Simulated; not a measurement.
**Si₂NH₉: molecular dynamics (part 1 of 5)**

Si₂NH₉, computed with RKS BLYP/6-31G*.

It belongs to a series of runs on one base structure; here: dynamics from the highest image of the converged band.

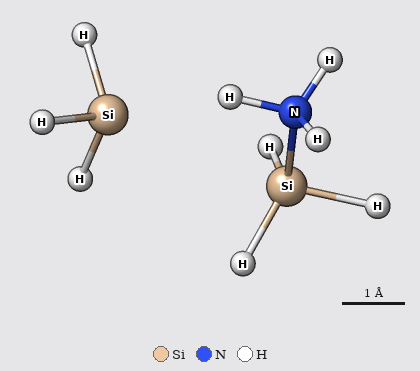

*The structure as given in the input (ball-and-stick view, seen at a tilt).*

Bond lengths as drawn: H–N 1.04 to 1.09 Å, H–Si 1.48 to 1.52 Å and N–Si 1.95 Å.

### Input
```yaml
crystal:
  periodic: [false, false, false]
  atoms:
    - { symbol: Si, position_ang: [0.122485, 0.210818, 0.137106] }
    - { symbol: "N", position_ang: [-0.165115, 0.056596, 2.055201] }
    - { symbol: H, position_ang: [-1.156011, -0.108639, 2.309174] }
    - { symbol: H, position_ang: [0.184237, 0.8617, 2.609467] }
    - { symbol: H, position_ang: [1.523133, 0.555326, -0.203642] }
    - { symbol: H, position_ang: [-0.673052, 1.490656, 0.032555] }
    - { symbol: H, position_ang: [-0.586361, -0.779261, -0.710566] }
    - { symbol: Si, position_ang: [1.516912, -2.492484, 0.959584] }
    - { symbol: H, position_ang: [0.700902, -3.772994, 0.966598] }
    - { symbol: H, position_ang: [2.107502, -2.499545, -0.439787] }
    - { symbol: H, position_ang: [2.717153, -2.862899, 1.81322] }
    - { symbol: H, position_ang: [0.419411, -0.848077, 2.193789] }
basis:
  gaussian: { orbitals: "6-31G*" }
hamiltonian:
  xc: blyp
md:
  timestep: 0.5
  n_steps: 200
  ensemble: nve
  temperature: 100.0
  initial_velocities: maxwell_boltzmann
  seed: 7180
```

Hardware: 1 thread of Arm Neoverse V2, 24 GiB of memory available, shared host.

Launched with:
```bash
dft run input.yaml --threads 1 --pin off --max-ram 2048MiB --backend cpu --events-out ev --progress --plain --runs-dir out
```

### The program's output
```
Engine: dft, aarch64-unknown-linux-gnu
Functional definition: BLYP
  parameter beta = 0.0042
  parameter a = 0.04918
  parameter b = 0.132
  parameter c = 0.2533
  parameter d = 0.349
  exchange = b88_x(beta = beta)
  correlation = lyp_c(a = a, b = b, c = c, d = d)
1004 factors; their error is unknown
mean field evaluation 1: about -17381.2856 eV, gradient 5.1e1 eV
mean field evaluation 2: about -17373.2773 eV, gradient 7.8e1 eV
mean field evaluation 4: about -17387.1812 eV, gradient 3.7e0 eV
mean field evaluation 8: about -17387.1717 eV, gradient 1.7e-1 eV
mean field evaluation 16: about -17387.1718 eV, gradient 3.8e-5 eV
mean field -17387.17183132 eV, -638.9667793528 hartree, gradient 3.8e-5 eV, S^2 0.000000; 0 other end points of the search recorded, 0 dependent functions left out
the calculation of the forces begins
reference -17387.17219811 eV, -638.9667928318 hartree; 22, 22 occupied and 49, 49 virtual orbitals, 1004 factors
md step     0: t =     0.00 fs  T =   100.0 K  F+E_penalty+E_count = -17387.17183132 eV  E_kin = 0.129260 eV  conserved = -17387.04257132 eV  (26 SCF iters)
these checks for a lower state are left out or cut short: starts, cluster_reference, orbital_swaps, neighbouring_geometries, increment
1004 factors; their error is unknown
mean field -17387.16976123 eV, -638.9667032783 hartree, gradient 7.1e-6 eV, S^2 0.000000; 0 other end points of the search recorded, 0 dependent functions left out
the calculation of the forces begins
reference -17387.17012786 eV, -638.9667167516 hartree; 22, 22 occupied and 49, 49 virtual orbitals, 1004 factors
md step     1: t =     0.50 fs  T =    98.4 K  F+E_penalty+E_count = -17387.16976123 eV  E_kin = 0.127210 eV  conserved = -17387.04255110 eV  (29 SCF iters)
[... from here on the SCF iterations and repeated set-up lines of each step are left out, up to the last step ...]
md step     2: t =     1.00 fs  T =    93.9 K  F+E_penalty+E_count = -17387.16390860 eV  E_kin = 0.121422 eV  conserved = -17387.04248703 eV  (29 SCF iters)
md step     3: t =     1.50 fs  T =    87.3 K  F+E_penalty+E_count = -17387.15529643 eV  E_kin = 0.112903 eV  conserved = -17387.04239372 eV  (30 SCF iters)
md step     4: t =     2.00 fs  T =    79.8 K  F+E_penalty+E_count = -17387.14540355 eV  E_kin = 0.103110 eV  conserved = -17387.04229342 eV  (30 SCF iters)
md step     5: t =     2.50 fs  T =    72.4 K  F+E_penalty+E_count = -17387.13581691 eV  E_kin = 0.093608 eV  conserved = -17387.04220907 eV  (23 SCF iters)
md step     6: t =     3.00 fs  T =    66.3 K  F+E_penalty+E_count = -17387.12786660 eV  E_kin = 0.085708 eV  conserved = -17387.04215910 eV  (23 SCF iters)
md step     7: t =     3.50 fs  T =    62.0 K  F+E_penalty+E_count = -17387.12234116 eV  E_kin = 0.080190 eV  conserved = -17387.04215159 eV  (23 SCF iters)
md step     8: t =     4.00 fs  T =    59.7 K  F+E_penalty+E_count = -17387.11936344 eV  E_kin = 0.077181 eV  conserved = -17387.04218264 eV  (22 SCF iters)
md step     9: t =     4.50 fs  T =    59.0 K  F+E_penalty+E_count = -17387.11845217 eV  E_kin = 0.076214 eV  conserved = -17387.04223841 eV  (23 SCF iters)
md step    10: t =     5.00 fs  T =    59.1 K  F+E_penalty+E_count = -17387.11873573 eV  E_kin = 0.076435 eV  conserved = -17387.04230045 eV  (23 SCF iters)
md step    11: t =     5.50 fs  T =    59.5 K  F+E_penalty+E_count = -17387.11923776 eV  E_kin = 0.076886 eV  conserved = -17387.04235160 eV  (23 SCF iters)
md step    12: t =     6.00 fs  T =    59.4 K  F+E_penalty+E_count = -17387.11914036 eV  E_kin = 0.076758 eV  conserved = -17387.04238228 eV  (30 SCF iters)
md step    13: t =     6.50 fs  T =    58.5 K  F+E_penalty+E_count = -17387.11794320 eV  E_kin = 0.075553 eV  conserved = -17387.04239033 eV  (23 SCF iters)
md step    14: t =     7.00 fs  T =    56.6 K  F+E_penalty+E_count = -17387.11549474 eV  E_kin = 0.073114 eV  conserved = -17387.04238109 eV  (23 SCF iters)
md step    15: t =     7.50 fs  T =    53.8 K  F+E_penalty+E_count = -17387.11191387 eV  E_kin = 0.069551 eV  conserved = -17387.04236279 eV  (23 SCF iters)
md step    16: t =     8.00 fs  T =    50.4 K  F+E_penalty+E_count = -17387.10746743 eV  E_kin = 0.065126 eV  conserved = -17387.04234179 eV  (23 SCF iters)
md step    17: t =     8.50 fs  T =    46.5 K  F+E_penalty+E_count = -17387.10247316 eV  E_kin = 0.060153 eV  conserved = -17387.04232010 eV  (23 SCF iters)
md step    18: t =     9.00 fs  T =    42.5 K  F+E_penalty+E_count = -17387.09726810 eV  E_kin = 0.054972 eV  conserved = -17387.04229585 eV  (23 SCF iters)
md step    19: t =     9.50 fs  T =    38.7 K  F+E_penalty+E_count = -17387.09223653 eV  E_kin = 0.049971 eV  conserved = -17387.04226589 eV  (23 SCF iters)
md step    20: t =    10.00 fs  T =    35.3 K  F+E_penalty+E_count = -17387.08785517 eV  E_kin = 0.045626 eV  conserved = -17387.04222949 eV  (23 SCF iters)
md step    21: t =    10.50 fs  T =    32.9 K  F+E_penalty+E_count = -17387.08470106 eV  E_kin = 0.042510 eV  conserved = -17387.04219062 eV  (27 SCF iters)
md step    22: t =    11.00 fs  T =    31.9 K  F+E_penalty+E_count = -17387.08338670 eV  E_kin = 0.041229 eV  conserved = -17387.04215807 eV  (23 SCF iters)
md step    23: t =    11.50 fs  T =    32.7 K  F+E_penalty+E_count = -17387.08442117 eV  E_kin = 0.042278 eV  conserved = -17387.04214312 eV  (23 SCF iters)
md step    24: t =    12.00 fs  T =    35.5 K  F+E_penalty+E_count = -17387.08803341 eV  E_kin = 0.045878 eV  conserved = -17387.04215559 eV  (23 SCF iters)
md step    25: t =    12.50 fs  T =    40.1 K  F+E_penalty+E_count = -17387.09401961 eV  E_kin = 0.051820 eV  conserved = -17387.04219986 eV  (23 SCF iters)
md step    26: t =    13.00 fs  T =    46.0 K  F+E_penalty+E_count = -17387.10167919 eV  E_kin = 0.059408 eV  conserved = -17387.04227160 eV  (23 SCF iters)
md step    27: t =    13.50 fs  T =    52.2 K  F+E_penalty+E_count = -17387.10988522 eV  E_kin = 0.067527 eV  conserved = -17387.04235786 eV  (30 SCF iters)
md step    28: t =    14.00 fs  T =    57.9 K  F+E_penalty+E_count = -17387.11729059 eV  E_kin = 0.074851 eV  conserved = -17387.04243955 eV  (30 SCF iters)
md step    29: t =    14.50 fs  T =    62.0 K  F+E_penalty+E_count = -17387.12262712 eV  E_kin = 0.080130 eV  conserved = -17387.04249690 eV  (30 SCF iters)
md step    30: t =    15.00 fs  T =    63.8 K  F+E_penalty+E_count = -17387.12501704 eV  E_kin = 0.082502 eV  conserved = -17387.04251470 eV  (30 SCF iters)
md step    31: t =    15.50 fs  T =    63.2 K  F+E_penalty+E_count = -17387.12420867 eV  E_kin = 0.081722 eV  conserved = -17387.04248696 eV  (30 SCF iters)
md step    32: t =    16.00 fs  T =    60.5 K  F+E_penalty+E_count = -17387.12066331 eV  E_kin = 0.078243 eV  conserved = -17387.04242017 eV  (30 SCF iters)
md step    33: t =    16.50 fs  T =    56.6 K  F+E_penalty+E_count = -17387.11545488 eV  E_kin = 0.073124 eV  conserved = -17387.04233079 eV  (30 SCF iters)
md step    34: t =    17.00 fs  T =    52.4 K  F+E_penalty+E_count = -17387.11000489 eV  E_kin = 0.067763 eV  conserved = -17387.04224238 eV  (23 SCF iters)
md step    35: t =    17.50 fs  T =    49.2 K  F+E_penalty+E_count = -17387.10571655 eV  E_kin = 0.063539 eV  conserved = -17387.04217716 eV  (22 SCF iters)
md step    36: t =    18.00 fs  T =    47.6 K  F+E_penalty+E_count = -17387.10362064 eV  E_kin = 0.061470 eV  conserved = -17387.04215092 eV  (22 SCF iters)
md step    37: t =    18.50 fs  T =    47.9 K  F+E_penalty+E_count = -17387.10413296 eV  E_kin = 0.061965 eV  conserved = -17387.04216748 eV  (22 SCF iters)
md step    38: t =    19.00 fs  T =    50.1 K  F+E_penalty+E_count = -17387.10699571 eV  E_kin = 0.064777 eV  conserved = -17387.04221857 eV  (23 SCF iters)
md step    39: t =    19.50 fs  T =    53.5 K  F+E_penalty+E_count = -17387.11140617 eV  E_kin = 0.069119 eV  conserved = -17387.04228755 eV  (23 SCF iters)
md step    40: t =    20.00 fs  T =    57.2 K  F+E_penalty+E_count = -17387.11627558 eV  E_kin = 0.073920 eV  conserved = -17387.04235543 eV  (23 SCF iters)
md step    41: t =    20.50 fs  T =    60.4 K  F+E_penalty+E_count = -17387.12052478 eV  E_kin = 0.078118 eV  conserved = -17387.04240669 eV  (30 SCF iters)
md step    42: t =    21.00 fs  T =    62.6 K  F+E_penalty+E_count = -17387.12332474 eV  E_kin = 0.080891 eV  conserved = -17387.04243384 eV  (27 SCF iters)
md step    43: t =    21.50 fs  T =    63.3 K  F+E_penalty+E_count = -17387.12422037 eV  E_kin = 0.081783 eV  conserved = -17387.04243714 eV  (30 SCF iters)
md step    44: t =    22.00 fs  T =    62.4 K  F+E_penalty+E_count = -17387.12313027 eV  E_kin = 0.080708 eV  conserved = -17387.04242245 eV  (30 SCF iters)
md step    45: t =    22.50 fs  T =    60.2 K  F+E_penalty+E_count = -17387.12025777 eV  E_kin = 0.077860 eV  conserved = -17387.04239756 eV  (30 SCF iters)
md step    46: t =    23.00 fs  T =    56.9 K  F+E_penalty+E_count = -17387.11597316 eV  E_kin = 0.073605 eV  conserved = -17387.04236855 eV  (23 SCF iters)
md step    47: t =    23.50 fs  T =    52.9 K  F+E_penalty+E_count = -17387.11072264 eV  E_kin = 0.068385 eV  conserved = -17387.04233758 eV  (23 SCF iters)
md step    48: t =    24.00 fs  T =    48.5 K  F+E_penalty+E_count = -17387.10499178 eV  E_kin = 0.062688 eV  conserved = -17387.04230409 eV  (23 SCF iters)
md step    49: t =    24.50 fs  T =    44.1 K  F+E_penalty+E_count = -17387.09931178 eV  E_kin = 0.057045 eV  conserved = -17387.04226687 eV  (23 SCF iters)
md step    50: t =    25.00 fs  T =    40.3 K  F+E_penalty+E_count = -17387.09427465 eV  E_kin = 0.052048 eV  conserved = -17387.04222685 eV  (23 SCF iters)
md step    51: t =    25.50 fs  T =    37.4 K  F+E_penalty+E_count = -17387.09051552 eV  E_kin = 0.048327 eV  conserved = -17387.04218866 eV  (23 SCF iters)
md step    52: t =    26.00 fs  T =    36.0 K  F+E_penalty+E_count = -17387.08863748 eV  E_kin = 0.046477 eV  conserved = -17387.04216040 eV  (23 SCF iters)
md step    53: t =    26.50 fs  T =    36.3 K  F+E_penalty+E_count = -17387.08908204 eV  E_kin = 0.046930 eV  conserved = -17387.04215168 eV  (23 SCF iters)
md step    54: t =    27.00 fs  T =    38.5 K  F+E_penalty+E_count = -17387.09197931 eV  E_kin = 0.049809 eV  conserved = -17387.04216996 eV  (23 SCF iters)
md step    55: t =    27.50 fs  T =    42.4 K  F+E_penalty+E_count = -17387.09703417 eV  E_kin = 0.054818 eV  conserved = -17387.04221666 eV  (23 SCF iters)
md step    56: t =    28.00 fs  T =    47.4 K  F+E_penalty+E_count = -17387.10350580 eV  E_kin = 0.061220 eV  conserved = -17387.04228538 eV  (23 SCF iters)
md step    57: t =    28.50 fs  T =    52.6 K  F+E_penalty+E_count = -17387.11031127 eV  E_kin = 0.067949 eV  conserved = -17387.04236241 eV  (23 SCF iters)
md step    58: t =    29.00 fs  T =    57.1 K  F+E_penalty+E_count = -17387.11624280 eV  E_kin = 0.073813 eV  conserved = -17387.04242997 eV  (30 SCF iters)
md step    59: t =    29.50 fs  T =    60.2 K  F+E_penalty+E_count = -17387.12024628 eV  E_kin = 0.077775 eV  conserved = -17387.04247154 eV  (30 SCF iters)
md step    60: t =    30.00 fs  T =    61.3 K  F+E_penalty+E_count = -17387.12168290 eV  E_kin = 0.079207 eV  conserved = -17387.04247601 eV  (29 SCF iters)
md step    61: t =    30.50 fs  T =    60.4 K  F+E_penalty+E_count = -17387.12050142 eV  E_kin = 0.078060 eV  conserved = -17387.04244124 eV  (29 SCF iters)
md step    62: t =    31.00 fs  T =    57.9 K  F+E_penalty+E_count = -17387.11726806 eV  E_kin = 0.074893 eV  conserved = -17387.04237520 eV  (29 SCF iters)
md step    63: t =    31.50 fs  T =    54.7 K  F+E_penalty+E_count = -17387.11303739 eV  E_kin = 0.070743 eV  conserved = -17387.04229460 eV  (28 SCF iters)
md step    64: t =    32.00 fs  T =    51.7 K  F+E_penalty+E_count = -17387.10908819 eV  E_kin = 0.066868 eV  conserved = -17387.04222023 eV  (23 SCF iters)
md step    65: t =    32.50 fs  T =    49.8 K  F+E_penalty+E_count = -17387.10659129 eV  E_kin = 0.064419 eV  conserved = -17387.04217224 eV  (23 SCF iters)
md step    66: t =    33.00 fs  T =    49.6 K  F+E_penalty+E_count = -17387.10629898 eV  E_kin = 0.064136 eV  conserved = -17387.04216306 eV  (23 SCF iters)
md step    67: t =    33.50 fs  T =    51.2 K  F+E_penalty+E_count = -17387.10835391 eV  E_kin = 0.066160 eV  conserved = -17387.04219355 eV  (23 SCF iters)
md step    68: t =    34.00 fs  T =    54.2 K  F+E_penalty+E_count = -17387.11227784 eV  E_kin = 0.070025 eV  conserved = -17387.04225269 eV  (30 SCF iters)
md step    69: t =    34.50 fs  T =    57.9 K  F+E_penalty+E_count = -17387.11714264 eV  E_kin = 0.074821 eV  conserved = -17387.04232198 eV  (30 SCF iters)
md step    70: t =    35.00 fs  T =    61.5 K  F+E_penalty+E_count = -17387.12185949 eV  E_kin = 0.079478 eV  conserved = -17387.04238188 eV  (30 SCF iters)
md step    71: t =    35.50 fs  T =    64.3 K  F+E_penalty+E_count = -17387.12548330 eV  E_kin = 0.083065 eV  conserved = -17387.04241789 eV  (30 SCF iters)
md step    72: t =    36.00 fs  T =    65.8 K  F+E_penalty+E_count = -17387.12743237 eV  E_kin = 0.085006 eV  conserved = -17387.04242608 eV  (30 SCF iters)
md step    73: t =    36.50 fs  T =    65.9 K  F+E_penalty+E_count = -17387.12755757 eV  E_kin = 0.085147 eV  conserved = -17387.04241101 eV  (30 SCF iters)
md step    74: t =    37.00 fs  T =    64.7 K  F+E_penalty+E_count = -17387.12607111 eV  E_kin = 0.083688 eV  conserved = -17387.04238315 eV  (29 SCF iters)
md step    75: t =    37.50 fs  T =    62.7 K  F+E_penalty+E_count = -17387.12338995 eV  E_kin = 0.081037 eV  conserved = -17387.04235265 eV  (29 SCF iters)
md step    76: t =    38.00 fs  T =    60.1 K  F+E_penalty+E_count = -17387.11998046 eV  E_kin = 0.077655 eV  conserved = -17387.04232535 eV  (29 SCF iters)
md step    77: t =    38.50 fs  T =    57.2 K  F+E_penalty+E_count = -17387.11626796 eV  E_kin = 0.073966 eV  conserved = -17387.04230164 eV  (23 SCF iters)
md step    78: t =    39.00 fs  T =    54.4 K  F+E_penalty+E_count = -17387.11262860 eV  E_kin = 0.070350 eV  conserved = -17387.04227847 eV  (23 SCF iters)
md step    79: t =    39.50 fs  T =    52.0 K  F+E_penalty+E_count = -17387.10943366 eV  E_kin = 0.067181 eV  conserved = -17387.04225295 eV  (23 SCF iters)
md step    80: t =    40.00 fs  T =    50.2 K  F+E_penalty+E_count = -17387.10709268 eV  E_kin = 0.064868 eV  conserved = -17387.04222515 eV  (23 SCF iters)
md step    81: t =    40.50 fs  T =    49.4 K  F+E_penalty+E_count = -17387.10604927 eV  E_kin = 0.063850 eV  conserved = -17387.04219951 eV  (23 SCF iters)
md step    82: t =    41.00 fs  T =    49.9 K  F+E_penalty+E_count = -17387.10670956 eV  E_kin = 0.064526 eV  conserved = -17387.04218396 eV  (23 SCF iters)
md step    83: t =    41.50 fs  T =    51.9 K  F+E_penalty+E_count = -17387.10931718 eV  E_kin = 0.067130 eV  conserved = -17387.04218721 eV  (23 SCF iters)
md step    84: t =    42.00 fs  T =    55.4 K  F+E_penalty+E_count = -17387.11381675 eV  E_kin = 0.071602 eV  conserved = -17387.04221519 eV  (23 SCF iters)
md step    85: t =    42.50 fs  T =    60.0 K  F+E_penalty+E_count = -17387.11976353 eV  E_kin = 0.077496 eV  conserved = -17387.04226748 eV  (27 SCF iters)
md step    86: t =    43.00 fs  T =    65.0 K  F+E_penalty+E_count = -17387.12633312 eV  E_kin = 0.083997 eV  conserved = -17387.04233579 eV  (23 SCF iters)
md step    87: t =    43.50 fs  T =    69.7 K  F+E_penalty+E_count = -17387.13245667 eV  E_kin = 0.090052 eV  conserved = -17387.04240436 eV  (29 SCF iters)
md step    88: t =    44.00 fs  T =    73.2 K  F+E_penalty+E_count = -17387.13706691 eV  E_kin = 0.094612 eV  conserved = -17387.04245457 eV  (29 SCF iters)
md step    89: t =    44.50 fs  T =    75.0 K  F+E_penalty+E_count = -17387.13939170 eV  E_kin = 0.096922 eV  conserved = -17387.04247012 eV  (29 SCF iters)
md step    90: t =    45.00 fs  T =    74.9 K  F+E_penalty+E_count = -17387.13920853 eV  E_kin = 0.096766 eV  conserved = -17387.04244255 eV  (29 SCF iters)
md step    91: t =    45.50 fs  T =    73.2 K  F+E_penalty+E_count = -17387.13697358 eV  E_kin = 0.094599 eV  conserved = -17387.04237488 eV  (29 SCF iters)
md step    92: t =    46.00 fs  T =    70.8 K  F+E_penalty+E_count = -17387.13376982 eV  E_kin = 0.091488 eV  conserved = -17387.04228222 eV  (29 SCF iters)
md step    93: t =    46.50 fs  T =    68.8 K  F+E_penalty+E_count = -17387.13107000 eV  E_kin = 0.088883 eV  conserved = -17387.04218711 eV  (29 SCF iters)
md step    94: t =    47.00 fs  T =    68.3 K  F+E_penalty+E_count = -17387.13037656 eV  E_kin = 0.088263 eV  conserved = -17387.04211403 eV  (24 SCF iters)
md step    95: t =    47.50 fs  T =    70.2 K  F+E_penalty+E_count = -17387.13284091 eV  E_kin = 0.090760 eV  conserved = -17387.04208100 eV  (23 SCF iters)
md step    96: t =    48.00 fs  T =    75.0 K  F+E_penalty+E_count = -17387.13898436 eV  E_kin = 0.096891 eV  conserved = -17387.04209364 eV  (28 SCF iters)
md step    97: t =    48.50 fs  T =    82.4 K  F+E_penalty+E_count = -17387.14860993 eV  E_kin = 0.106466 eV  conserved = -17387.04214391 eV  (29 SCF iters)
md step    98: t =    49.00 fs  T =    91.8 K  F+E_penalty+E_count = -17387.16092746 eV  E_kin = 0.118714 eV  conserved = -17387.04221329 eV  (29 SCF iters)
md step    99: t =    49.50 fs  T =   102.6 K  F+E_penalty+E_count = -17387.17484222 eV  E_kin = 0.132563 eV  conserved = -17387.04227883 eV  (29 SCF iters)
md step   100: t =    50.00 fs  T =   113.7 K  F+E_penalty+E_count = -17387.18930825 eV  E_kin = 0.146988 eV  conserved = -17387.04232063 eV  (29 SCF iters)
md step   101: t =    50.50 fs  T =   124.8 K  F+E_penalty+E_count = -17387.20363631 eV  E_kin = 0.161308 eV  conserved = -17387.04232790 eV  (29 SCF iters)
md step   102: t =    51.00 fs  T =   135.7 K  F+E_penalty+E_count = -17387.21767244 eV  E_kin = 0.175373 eV  conserved = -17387.04229918 eV  (29 SCF iters)
md step   103: t =    51.50 fs  T =   146.7 K  F+E_penalty+E_count = -17387.23182405 eV  E_kin = 0.189583 eV  conserved = -17387.04224083 eV  (29 SCF iters)
md step   104: t =    52.00 fs  T =   158.4 K  F+E_penalty+E_count = -17387.24696074 eV  E_kin = 0.204797 eV  conserved = -17387.04216341 eV  (29 SCF iters)
md step   105: t =    52.50 fs  T =   171.9 K  F+E_penalty+E_count = -17387.26425777 eV  E_kin = 0.222182 eV  conserved = -17387.04207590 eV  (27 SCF iters)
md step   106: t =    53.00 fs  T =   188.1 K  F+E_penalty+E_count = -17387.28506311 eV  E_kin = 0.243081 eV  conserved = -17387.04198203 eV  (28 SCF iters)
md step   107: t =    53.50 fs  T =   208.1 K  F+E_penalty+E_count = -17387.31084286 eV  E_kin = 0.268962 eV  conserved = -17387.04188053 eV  (29 SCF iters)
md step   108: t =    54.00 fs  T =   233.2 K  F+E_penalty+E_count = -17387.34320858 eV  E_kin = 0.301441 eV  conserved = -17387.04176782 eV  (28 SCF iters)
md step   109: t =    54.50 fs  T =   264.8 K  F+E_penalty+E_count = -17387.38398136 eV  E_kin = 0.342337 eV  conserved = -17387.04164399 eV  (29 SCF iters)
md step   110: t =    55.00 fs  T =   304.6 K  F+E_penalty+E_count = -17387.43520583 eV  E_kin = 0.393687 eV  conserved = -17387.04151869 eV  (27 SCF iters)
md step   111: t =    55.50 fs  T =   354.0 K  F+E_penalty+E_count = -17387.49901984 eV  E_kin = 0.457603 eV  conserved = -17387.04141701 eV  (27 SCF iters)
md step   112: t =    56.00 fs  T =   414.6 K  F+E_penalty+E_count = -17387.57729745 eV  E_kin = 0.535913 eV  conserved = -17387.04138413 eV  (27 SCF iters)
md step   113: t =    56.50 fs  T =   487.0 K  F+E_penalty+E_count = -17387.67100936 eV  E_kin = 0.629523 eV  conserved = -17387.04148599 eV  (26 SCF iters)
```

Time and hardware: the BLYP/6-31G* dynamics run behind this (12 atoms in its input) needed 7 min of wall time on one thread of Arm Neoverse V2. The machine was shared with other jobs. The program was a development build.
